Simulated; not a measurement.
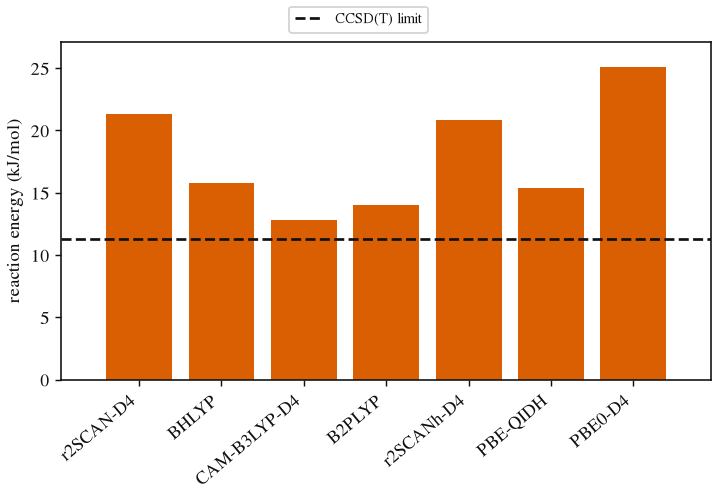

Electronic reaction energy of BGeSiH₅O ([GeH3][SiH]1BO1) + CH₆FNSi (CN[SiH2]F) → CH₈FGeNSi (C[N]([GeH3])[SiH2]F) + BSiH₃O (B1O[SiH2]1) (SMILES in brackets) at several levels (functionals in def2-TZVPP unless a basis is named), isolated molecules at PBE0-D4 triple-zeta geometries, minima by their frequencies, no zero-point or thermal terms. The line is frozen-core CCSD(T) at the basis limit (MP2 extrapolated from triple and quadruple zeta, plus CCSD(T) less MP2 in a smaller set). B2PLYP and PBE-QIDH hold a correlation term that converges slowly with the basis, so part of the distance to the limit is basis error. No dispersion term is added to BHLYP, B2PLYP and PBE-QIDH.

**What do zero-point energy and temperature add?**

Zero-point change −6.4 kJ/mol; at 298.15 K and 1 bar the CCSD(T) limit plus thermal terms gives an enthalpy of reaction of 3.8 and a free energy of 7.6 kJ/mol (harmonic PBE0-D4 modes, ideal gas).

**Which level comes closest to the line (CCSD(T) limit), and which misses most?**

Closest CAM-B3LYP-D4 (12.8 kJ/mol), against 11.3 kJ/mol; farthest PBE0-D4 (25.1 kJ/mol).

Caveats: no scalar relativity up to krypton; outer-core shells are correlated without core-valence functions, which makes the correlated values less sure; one conformer of each flexible molecule.
